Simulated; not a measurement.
# Amorphous Ga₂O₃: a cell of the computed structure

Amorphous Ga₂O₃ at 4.64 g/cm³. The cell comes from a melt at 5000 K, run with the pair potential of Pedone and co-workers (2006) and cooled to 300 K at 50 K/ps; then Ga took the place of Fe. After that the atoms were relaxed with PBE in the fixed cell. At this density PBE finds a pressure of −1.7 GPa: the cell would rather shrink. The frame is the periodic cell; solids at its faces reach over the edge.

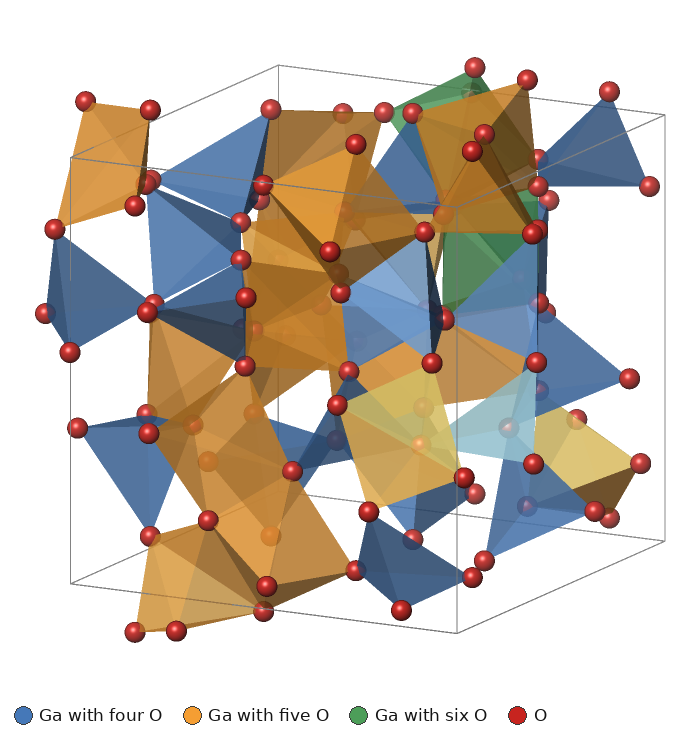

Each solid has a Ga atom inside and that atom's O neighbours at its corners; the colour tells how many there are. 18 of the 38 Ga atoms have four neighbours, 18 five and 2 six. Of the 151 pairs of neighbouring polyhedra, 121 share a corner and 30 an edge.

Cost of the run (relaxation of atoms, PBE, Ga2O3, 95 atoms, k-mesh 1×1×1, cutoff 420 eV): 4 min of wall time on 4 threads of Intel Xeon Platinum 8488C (Sapphire Rapids), shared host.
